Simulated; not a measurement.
# SiC/Be2C/NbB2: a contact from a semiconductor to a metal, part 4 of 5

Is SiC/Be2C/NbB2 a contact for electrons or for holes? The semiconductor is SiC zinc blende(111), undoped, with its far face capped by hydrogen, and the metal is NbB2 AlB2(0001), with Be2C fluorite(111) between them (whole trilayers). After relaxation the nearest pair at the metal is B–C at 1.86 Å, along the normal. The common net has a side of 3.097 Å, which strains the semiconductor by +0.0 %, the layer between by +1.1 % and the metal by -0.4 %, against typed lattice constants near PBE's. The first steps treat the bulk crystals alone.

PBE DFT, plane waves, PAW files (the session's first sound run).

So far. Step 4 (Relaxation): The largest force component on a free atom ends at 0.019 eV/Å. At one or more of this run's solves the program warned of density in the dipole ramp over its bound, where dipole, forces and levels can be off. Step 5 (The contact's transmission, atomic planes in the …): The semiconductor's channels close between -1.00 and +0.40 eV. In the worse lead the potential repeats within 18 meV, which the program lets pass.

## 6. T(E) from the semiconductor into the metal, atomic planes in the barrier 9, gap between the electrodes 10.03 Å

Level of this step: PBE DFT, plane waves, PAW files; ballistic transmission by layer matching between semi-infinite leads.

System of this step: SiC/Be2C/NbB2. The cell holds 42 atoms: 10 C, 7 Si, 6 Be, 12 B, 6 Nb and 1 H. Its edges and angles: a = 3.097 Å, b = 3.097 Å, c = 59.352 Å, α = 90.0°, β = 90.0°, γ = 120.0°. Regions: left electrode, 14 atoms (7 C and 7 Si); barrier, 9 atoms (6 Be and 3 C); right electrode, 18 atoms (12 B and 6 Nb). Vacuum lies along c.

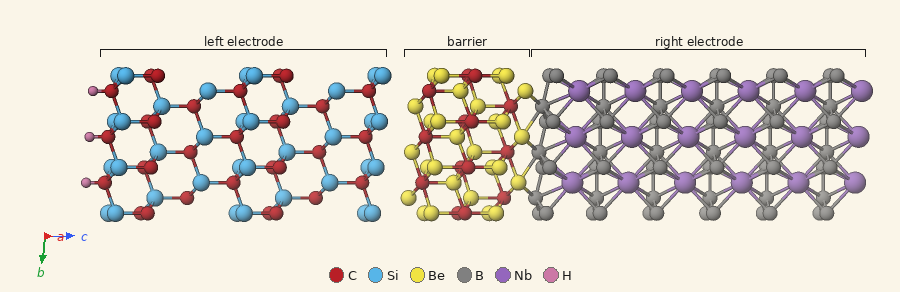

The cell of this step (carbon red, silicon blue, beryllium yellow, boron grey, niobium purple, hydrogen pink). Bonds to atoms that aren't drawn are left out. 1×3×1 cells are drawn. Some periodic images of atoms are drawn too.

A thicker layer between them.

input.yaml reads:

```yaml
crystal:
  lattice:
    - [3.097, 0.0, 0.0]
    - [-1.5485, 2.6820806755, 0.0]
    - [0.0, 0.0, 59.3517891091]
  atoms:
    - { symbol: C, position: [0.66666667, 0.33333333, 0.1364744032] }
    - { symbol: Si, position: [0.0, 0.0, 0.1471246186] }
    - { symbol: C, position: [0.0, 0.0, 0.1790792256] }
    - { symbol: Si, position: [0.33333333, 0.66666667, 0.1897294409] }
    - { symbol: C, position: [0.33333333, 0.66666667, 0.2216840479] }
    - { symbol: Si, position: [0.66666667, 0.33333333, 0.2323342633] }
    - { symbol: C, position: [0.66666667, 0.33333333, 0.2642888703] }
    - { symbol: Si, position: [0.0, 0.0, 0.2749390856] }
    - { symbol: C, position: [0.0, 0.0, 0.3068936926] }
    - { symbol: Si, position: [0.33333333, 0.66666667, 0.317543908] }
    - { symbol: C, position: [0.33333333, 0.66666667, 0.349498515] }
    - { symbol: Si, position: [0.66666667, 0.33333333, 0.3601487303] }
    - { symbol: C, position: [0.66666667, 0.33333333, 0.3922256453] }
    - { symbol: Si, position: [0.0, 0.0, 0.4025472661] }
    - { symbol: Be, position: [0.33333333, 0.66666667, 0.4417651896] }
    - { symbol: C, position: [0.66666667, 0.33333333, 0.4520563272] }
    - { symbol: Be, position: [0.0, 0.0, 0.4610040443] }
    - { symbol: Be, position: [0.66666667, 0.33333333, 0.4831938188] }
    - { symbol: C, position: [0.0, 0.0, 0.4944330569] }
    - { symbol: Be, position: [0.33333333, 0.66666667, 0.5037544289] }
    - { symbol: Be, position: [0.0, 0.0, 0.5253593042] }
    - { symbol: C, position: [0.33333333, 0.66666667, 0.5366320359] }
    - { symbol: Be, position: [0.66666667, 0.33333333, 0.5475563106] }
    - { symbol: B, position: [0.0, 0.0, 0.5751763489] }
    - { symbol: B, position: [0.33333333, 0.66666667, 0.5679229073] }
    - { symbol: Nb, position: [0.66666667, 0.33333333, 0.6010919471] }
    - { symbol: B, position: [0.0, 0.0, 0.6287017332] }
    - { symbol: B, position: [0.33333333, 0.66666667, 0.6287017332] }
    - { symbol: Nb, position: [0.66666667, 0.33333333, 0.6568525582] }
    - { symbol: B, position: [0.0, 0.0, 0.6850033831] }
    - { symbol: B, position: [0.33333333, 0.66666667, 0.6850033831] }
    - { symbol: Nb, position: [0.66666667, 0.33333333, 0.713154208] }
    - { symbol: B, position: [0.0, 0.0, 0.741305033] }
    - { symbol: B, position: [0.33333333, 0.66666667, 0.741305033] }
    - { symbol: Nb, position: [0.66666667, 0.33333333, 0.7694558579] }
    - { symbol: B, position: [0.0, 0.0, 0.7976066829] }
    - { symbol: B, position: [0.33333333, 0.66666667, 0.7976066829] }
    - { symbol: Nb, position: [0.66666667, 0.33333333, 0.8257575078] }
    - { symbol: B, position: [0.0, 0.0, 0.8539083328] }
    - { symbol: B, position: [0.33333333, 0.66666667, 0.8539083328] }
    - { symbol: Nb, position: [0.66666667, 0.33333333, 0.8820591577] }
    - { symbol: H, position: [0.66666667, 0.33333333, 0.1179408423] }
kpoints:
  mp_grid: { grid: [12, 12, 1] }
scf:
  occupations: { method: fermi_dirac, width: 0.1 }
  max_iter: 150
hamiltonian:
  xc: pbe
efield:
  axis: 3
  dipole_correction: true
output:
  transmission:
    kmesh: [18, 18]
    e_range: [-2.5, 2.5]
    de: 0.05
    leads: [[5, 7], [32, 35]]
  dos: { projected: true, e_range: [-6, 5], de: 0.05 }
  write_potential: true
  write_density: true
  volumetric_format: npy
```

On the command line:

```
> dft run input.yaml --threads 4 --pin off --max-ram 16384MiB --backend cpu --events-out ev --progress --plain --runs-dir out
```

Numbers of over 12 decimals in the logs are rounded to 6 here.

Output:

```text
[...]
Crystal: 42 atoms, lattice volume = 493.000 Å³
Basis set: ecut = 420 eV, 9583 PW (Γ)
Bands: 140, of which v1, the nominal top of the filled ones, is band 98 counted from 1 (97 counted from 0)
Symmetry: 6 space group operations
[...]
k-points: 19 of 144 (time reversal used)
[...]
SCF iter   1: F=—  HF=-36730.073716 eV  |F-HF|=—  |Δ(HF+E_count)|=         —  Δρ=6.69e-3  dr2=3.61e1  ethr=1.77e-3  p=-0.157 e·Å  D=-5.76e-2 V/Å  ΔV_dip=3.42 eV  dr2_dipole=3.11e1  V_vac-E_F(+/−)=4.91/1.47 eV  ⟨swp⟩=10.7  Hψ=16788  notcnv=0  defer=167
[...]
SCF iter  15: F=-36729.755420 eV  HF=-36729.755420 eV  |F-HF|=1.41e-8  |Δ(HF+E_count)|=   1.78e-8  Δρ=8.76e-7  dr2=1.49e-8  ethr=5.13e-11  p=-0.063 e·Å  D=-2.30e-2 V/Å  ΔV_dip=1.36 eV  dr2_dipole=2.92e-9  V_vac-E_F(+/−)=4.57/3.23 eV  ⟨swp⟩=22.8  Hψ=13514  notcnv=0
[...]
SCF 1 converged in 15 iterations: F = -36729.755420 eV  dr2 = 1.49e-8
[...]
transmission: 194 of 1924 steps passed
transmission: 386 of 1924 steps passed
[...]
transmission: 1924 of 1924 steps passed
[...]
SCF converged after 15 iterations
Free energy (F): -36729.755420 eV
[...]
Internal energy: -36729.503347 eV  (E = F + TS)
E sigma→0 (E₀):  -36729.629384 eV
Entropy (-TS):   -0.252072 eV (-6.002 meV/atom)
Fermi energy:    9.588619 eV
Dipole field:    D = -0.023027 V/Å  (p = -0.062738 e·Å, saw-weighted, corrected)
Work function:   Φ+ = 4.5730 eV (in doubt: plateau slope 1.6e-1 eV/Å)   Φ− = 3.2300 eV
[...]
--- Band table (eV; the first three rows and the last of 19) ---
  k-point 0: bands = [... 94 lower, 8.9090, 9.0047, 9.0047, 9.1403, 9.1403, 9.2047, 9.3831, 9.6344, ... 38 higher]
  k-point 1: bands = [... 94 lower, 8.8771, 8.9072, 9.0557, 9.3310, 9.3957, 9.4285, 9.4842, 9.7540, ... 38 higher]
  k-point 2: bands = [... 94 lower, 9.0433, 9.0599, 9.2054, 9.3617, 9.5639, 9.7150, 9.7221, 9.8920, ... 38 higher]
  k-point 18: bands = [... 94 lower, 8.9235, 9.4660, 9.6808, 9.9689, 10.2090, 10.7838, 10.8024, 10.8070, ... 38 higher]
--- Transmission ---
  basis      : 73 plane waves across, 52 finite elements along
  points     : 37, standing for a mesh of 18 x 18
[...]
channels       : 0.000000e0 a spin
[...]
slowest decay  : 0.1610 /Å at (0.5000, 0.0000)
[...]
channels       : 1.330247e0 a spin
[...]
slowest decay  : 0.0386 /Å at (0.3333, 0.3333)
  junction   : crystal 0 to crystal 1, 16.95 to 42.07 Å
    transmission   : 0.000000e0 a spin
[...]
```

Run time: 2.7 min. Hardware: 4 threads of Arm Neoverse V2, shared host; peak memory 2.6 GiB.

Numbers from this step:

| Item | Value |
| --- | --- |
| free energy | -36729.7554 eV |
| Fermi energy | 9.589 eV |
| potential step in the lower lead | 14.1 meV |
| potential step in the upper lead | 17.7 meV |

One spin. Transmission, zone mean against energy, zero at the Fermi level:

| energy (eV) | transmission, zone mean |
| --- | --- |
| -2.5000 | 0.145 |
| -2.2500 | 0.0874 |
| -2.0000 | 0.0630 |
| -1.7500 | 0.0227 |
| -1.5000 | 0.0234 |
| -1.3500 | 0.0246 |
| -1.2500 | 0.00738 |
| -1.0000 | 8.0e-5 |
| -0.7500 | 0 |
| -0.5000 | 0 |
| -0.2500 | 0 |
| 0.0000 | 0 |
| 0.2500 | 0 |
| 0.5000 | 9.8e-6 |
| 0.7500 | 1.5e-4 |
| 1.0000 | 6.0e-4 |
| 1.2500 | 0.00169 |
| 1.5000 | 0.00393 |
| 1.7500 | 0.00731 |
| 1.9500 | 0.0265 |
| 2.0000 | 0.0129 |
| 2.2500 | 0.0304 |
| 2.4500 | 0.0415 |
| 2.5000 | 0.0383 |

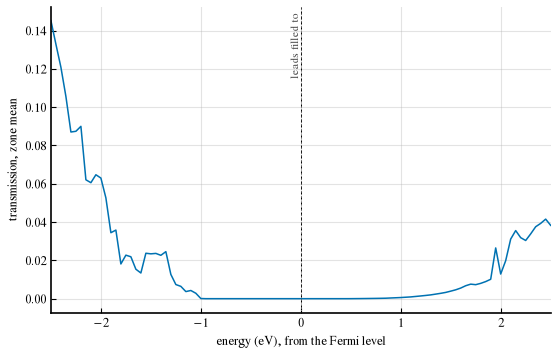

Transmission, zone mean against energy.

One spin. The open channels, zone mean by energy, zero at the Fermi level:

| energy (eV) | lower lead | upper lead |
| --- | --- | --- |
| -2.5000 | 1.52 | 0.583 |
| -2.2500 | 1.35 | 0.343 |
| -2.0000 | 0.972 | 0.231 |
| -1.7500 | 0.676 | 0.188 |
| -1.5000 | 0.472 | 0.380 |
| -1.2500 | 0.287 | 0.528 |
| -1.0000 | 0.00926 | 0.756 |
| -0.7500 | 0 | 0.904 |
| -0.5000 | 0 | 0.997 |
| -0.2500 | 0 | 1.13 |
| 0.0000 | 0 | 1.33 |
| 0.2500 | 0 | 1.58 |
| 0.5000 | 0.00926 | 1.79 |
| 0.7500 | 0.0648 | 2.00 |
| 1.0000 | 0.120 | 2.05 |
| 1.2500 | 0.176 | 1.85 |
| 1.5000 | 0.306 | 1.85 |
| 1.7500 | 0.343 | 1.82 |
| 2.0000 | 0.398 | 1.62 |
| 2.2500 | 0.528 | 1.97 |
| 2.5000 | 0.602 | 1.99 |

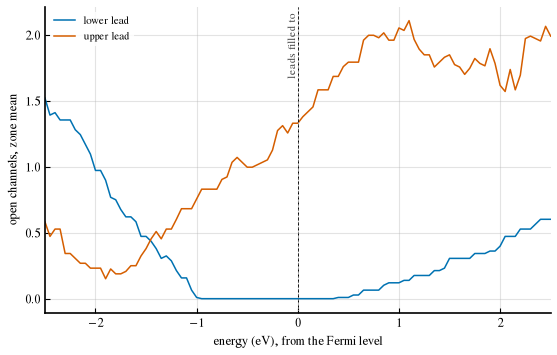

Open channels, zone mean against energy.

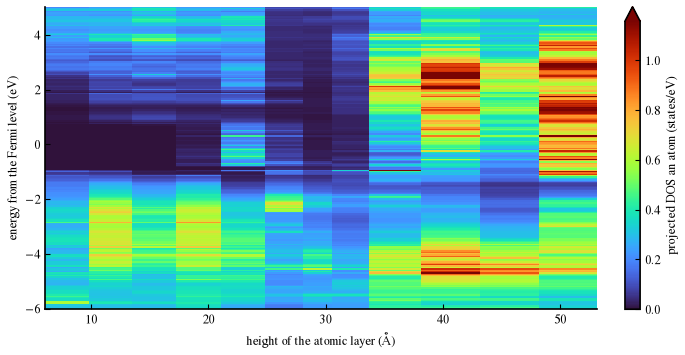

Projected DOS an atom over height of the atomic layer and energy from the Fermi level. Layers: H C Si C Si C Si C Si C Si C Si C Si Be C Be Be C Be Be C Be B2 Nb B2 Nb B2 Nb B2 Nb B2 Nb B2 Nb; projections on atoms miss part of the total, and the computed bands can run out at the top of the range; a column is the mean of 3 neighbouring layers, the last of those left over.

The semiconductor's channels close between -1.00 and +0.40 eV. In the worse lead the potential repeats within 18 meV, which the program lets pass. At one or more of this run's solves the program warned of density in the dipole ramp over its bound, where dipole, forces and levels can be off.

## 7. The contact's transmission, atomic planes in the barrier 12, gap between the electrodes 12.53 Å

System of this step: SiC/Be2C/NbB2. The cell holds 45 atoms: 11 C, 7 Si, 8 Be, 12 B, 6 Nb and 1 H. Its edges and angles: a = 3.097 Å, b = 3.097 Å, c = 61.854 Å, α = 90.0°, β = 90.0°, γ = 120.0°. Regions: left electrode, 14 atoms (7 C and 7 Si); barrier, 12 atoms (8 Be and 4 C); right electrode, 18 atoms (12 B and 6 Nb). Vacuum lies along c.

A thicker layer between them.

input.yaml reads:

```yaml
crystal:
  lattice:
    - [3.097, 0.0, 0.0]
    - [-1.5485, 2.6820806755, 0.0]
    - [0.0, 0.0, 61.8543861063]
  atoms:
    - { symbol: C, position: [0.66666667, 0.33333333, 0.1309527183] }
    - { symbol: Si, position: [0.0, 0.0, 0.1411720314] }
    - { symbol: C, position: [0.0, 0.0, 0.1718337712] }
    - { symbol: Si, position: [0.33333333, 0.66666667, 0.1820530843] }
    - { symbol: C, position: [0.33333333, 0.66666667, 0.2127148241] }
    - { symbol: Si, position: [0.66666667, 0.33333333, 0.2229341372] }
    - { symbol: C, position: [0.66666667, 0.33333333, 0.253595877] }
    - { symbol: Si, position: [0.0, 0.0, 0.2638151901] }
    - { symbol: C, position: [0.0, 0.0, 0.2944769299] }
    - { symbol: Si, position: [0.33333333, 0.66666667, 0.304696243] }
    - { symbol: C, position: [0.33333333, 0.66666667, 0.3353579828] }
    - { symbol: Si, position: [0.66666667, 0.33333333, 0.3455772959] }
    - { symbol: C, position: [0.66666667, 0.33333333, 0.3763563952] }
    - { symbol: Si, position: [0.0, 0.0, 0.3862604085] }
    - { symbol: Be, position: [0.33333333, 0.66666667, 0.4238915947] }
    - { symbol: C, position: [0.66666667, 0.33333333, 0.4337663581] }
    - { symbol: Be, position: [0.0, 0.0, 0.4423520552] }
    - { symbol: Be, position: [0.66666667, 0.33333333, 0.4636440427] }
    - { symbol: C, position: [0.0, 0.0, 0.4744285469] }
    - { symbol: Be, position: [0.33333333, 0.66666667, 0.4833727809] }
    - { symbol: Be, position: [0.0, 0.0, 0.504103534] }
    - { symbol: C, position: [0.33333333, 0.66666667, 0.5148880382] }
    - { symbol: Be, position: [0.66666667, 0.33333333, 0.5238322722] }
    - { symbol: Be, position: [0.33333333, 0.66666667, 0.5445630253] }
    - { symbol: C, position: [0.66666667, 0.33333333, 0.5553796681] }
    - { symbol: Be, position: [0.0, 0.0, 0.5658619521] }
    - { symbol: B, position: [0.33333333, 0.66666667, 0.5923644977] }
    - { symbol: B, position: [0.66666667, 0.33333333, 0.5854045266] }
    - { symbol: Nb, position: [0.0, 0.0, 0.617231564] }
    - { symbol: B, position: [0.33333333, 0.66666667, 0.6437242722] }
    - { symbol: B, position: [0.66666667, 0.33333333, 0.6437242722] }
    - { symbol: Nb, position: [0.0, 0.0, 0.6707361291] }
    - { symbol: B, position: [0.33333333, 0.66666667, 0.697747986] }
    - { symbol: B, position: [0.66666667, 0.33333333, 0.697747986] }
    - { symbol: Nb, position: [0.0, 0.0, 0.7247598429] }
    - { symbol: B, position: [0.33333333, 0.66666667, 0.7517716998] }
    - { symbol: B, position: [0.66666667, 0.33333333, 0.7517716998] }
    - { symbol: Nb, position: [0.0, 0.0, 0.7787835566] }
    - { symbol: B, position: [0.33333333, 0.66666667, 0.8057954135] }
    - { symbol: B, position: [0.66666667, 0.33333333, 0.8057954135] }
    - { symbol: Nb, position: [0.0, 0.0, 0.8328072704] }
    - { symbol: B, position: [0.33333333, 0.66666667, 0.8598191273] }
    - { symbol: B, position: [0.66666667, 0.33333333, 0.8598191273] }
    - { symbol: Nb, position: [0.0, 0.0, 0.8868309842] }
    - { symbol: H, position: [0.66666667, 0.33333333, 0.1131690158] }
kpoints:
  mp_grid: { grid: [12, 12, 1] }
scf:
  occupations: { method: fermi_dirac, width: 0.1 }
  max_iter: 150
hamiltonian:
  xc: pbe
efield:
  axis: 3
  dipole_correction: true
output:
  transmission:
    kmesh: [18, 18]
    e_range: [-2.5, 2.5]
    de: 0.05
    leads: [[5, 7], [35, 38]]
  dos: { projected: true, e_range: [-6, 5], de: 0.05 }
  write_potential: true
  write_density: true
  volumetric_format: npy
```

Output:

```text
[...]
Crystal: 45 atoms, lattice volume = 513.788 Å³
Basis set: ecut = 420 eV, 9999 PW (Γ)
Bands: 147, of which v1, the nominal top of the filled ones, is band 102 counted from 1 (101 counted from 0)
Symmetry: 6 space group operations
[...]
k-points: 19 of 144 (time reversal used)
[...]
channels       : 1.330247e0 a spin
[...]
slowest decay  : 0.0457 /Å at (0.3333, 0.3333)
  junction   : crystal 0 to crystal 1, 16.95 to 45.09 Å
    transmission   : 0.000000e0 a spin
[...]
[key lines of the parts left out:]
SCF converged after 14 iterations
Free energy (F): -37166.894720 eV
Fermi energy:    9.592588 eV
Dipole field:    D = -0.021818 V/Å  (p = -0.061950 e·Å, saw-weighted, corrected)
Work function:   Φ+ = 4.5597 eV (in doubt: plateau slope 2.3e-1 eV/Å)   Φ− = 3.2449 eV
```

Elapsed: 2.7 min, on 4 threads; peak memory 2.8 GiB.

One spin. The transmission, zone mean by energy, zero at the Fermi level:

| energy (eV) | transmission, zone mean |
| --- | --- |
| -2.500 | 0.119 |
| -2.400 | 0.120 |
| -2.150 | 0.0879 |
| -2.000 | 0.0665 |
| -1.500 | 0.0343 |
| -1.400 | 0.0637 |
| -1.000 | 2.5e-4 |
| -0.500 | 0 |
| 0.000 | 0 |
| 0.500 | 4.7e-6 |
| 1.000 | 2.9e-4 |
| 1.500 | 0.00387 |
| 2.000 | 0.0322 |
| 2.500 | 0.0784 |

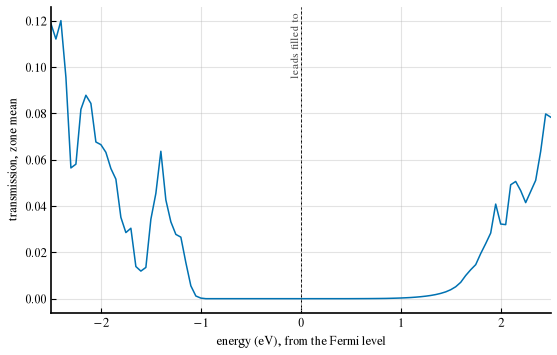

Transmission, zone mean against energy.

The semiconductor's channels close between -1.00 and +0.45 eV. In the worse lead the potential repeats within 36 meV, which the program flags as too much for a lead, so the metal lead, which has this step, is on the short side. At one or more of this run's solves the program warned of density in the dipole ramp over its bound, where dipole, forces and levels can be off.

## 8. Comparing the runs

Times are for 4 threads of Arm Neoverse V2, shared host. The series side by side:

| no. | gap between the electrodes (Å) | potential step in the lower lead (meV) | time | memory (GiB) |
| --- | --- | --- | --- | --- |
| 1 | 7.53 | 12.8 | 2.6 min | 2.4 |
| 2 | 10.03 | 14.1 | 2.7 min | 2.6 |
| 3 | 12.53 | 14.7 | 2.7 min | 2.8 |

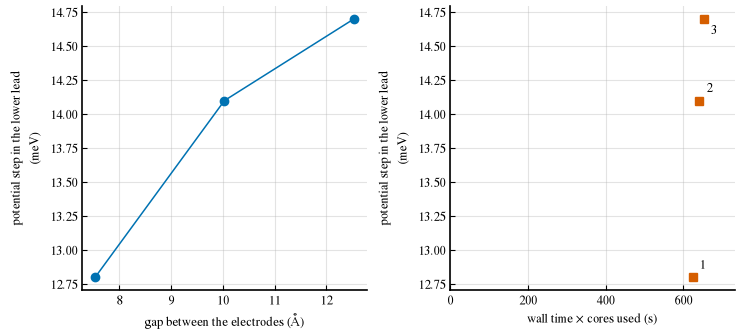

The series as plots; the last panel sets the first result against cost, with the runs numbered as in the table.

The runs together. Table of transmission, zone mean by energy, zero at the Fermi level:

| energy (eV) | 7.53 | 10.03 | 12.53 |
| --- | --- | --- | --- |
| -2.5000 | 0.182 | 0.145 | 0.119 |
| -2.4000 | 0.168 | 0.121 | 0.120 |
| -2.2500 | 0.0637 | 0.0874 | 0.0581 |
| -2.1500 | 0.0461 | 0.0621 | 0.0879 |
| -2.1000 | 0.0646 | 0.0606 | 0.0843 |
| -2.0000 | 0.0265 | 0.0630 | 0.0665 |
| -1.7500 | 0.0122 | 0.0227 | 0.0285 |
| -1.5000 | 0.0205 | 0.0234 | 0.0343 |
| -1.2500 | 0.00302 | 0.00738 | 0.0278 |
| -1.0000 | 8.2e-5 | 8.0e-5 | 2.5e-4 |
| -0.7500 | 0 | 0 | 0 |
| -0.5000 | 0 | 0 | 0 |
| -0.2500 | 0 | 0 | 0 |
| 0.0000 | 0 | 0 | 0 |
| 0.2500 | 0 | 0 | 0 |
| 0.5000 | 3.8e-5 | 9.8e-6 | 4.7e-6 |
| 0.7500 | 3.0e-4 | 1.5e-4 | 6.3e-5 |
| 1.0000 | 8.6e-4 | 6.0e-4 | 2.9e-4 |
| 1.2500 | 0.00171 | 0.00169 | 0.00109 |
| 1.5000 | 0.00292 | 0.00393 | 0.00387 |
| 1.7500 | 0.00303 | 0.00731 | 0.0147 |
| 2.0000 | 0.00805 | 0.0129 | 0.0322 |
| 2.2500 | 0.0630 | 0.0304 | 0.0415 |
| 2.4500 | 0.115 | 0.0415 | 0.0798 |
| 2.5000 | 0.160 | 0.0383 | 0.0784 |

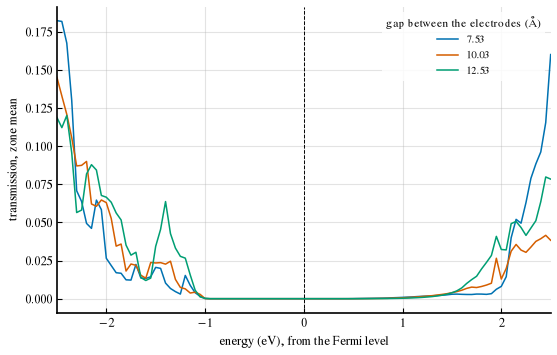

Transmission, zone mean, plotted against energy.

(Continued in part 5 of 5.)

[Logs are printed without paths, hosts, clocks, repeated set-up lines and the standing remarks that a program may print on its own settings, such as how far it seeks lower states.]

[Hosts, paths, dates, database ids (printed as entryN), source tags and the programs' standing remarks are cut or masked in the printed files.]
